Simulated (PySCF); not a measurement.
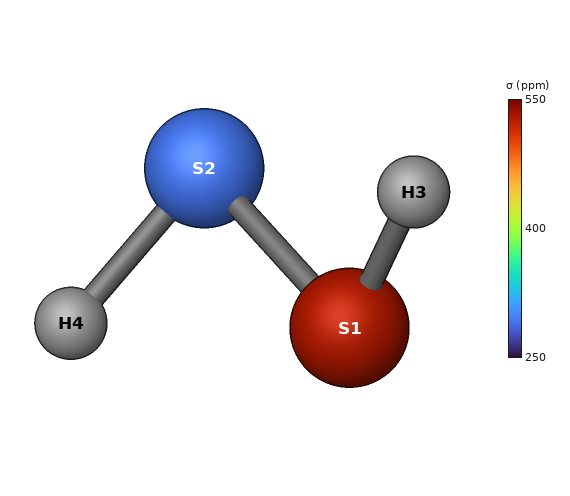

Atoms are coloured by their isotropic NMR shieldings (S only, the others grey). Geometry: a frame of a GFN2-xTB molecular-dynamics simulation, not a minimum. Properties computed with GIAO PBE0/pcSseg-1 NMR shielding, non-relativistic, gas phase (PySCF 2.14.0).

Give the isotropic NMR shieldings of the S atoms atom by atom.

```tsv
atom	σ (ppm)
S1	526.9
S2	294.5
```

Run time: the PBE0/pcSseg-1 NMR shielding run behind this (4 atoms in its input) needed 3.1 s of wall time on one thread (processor not recorded).
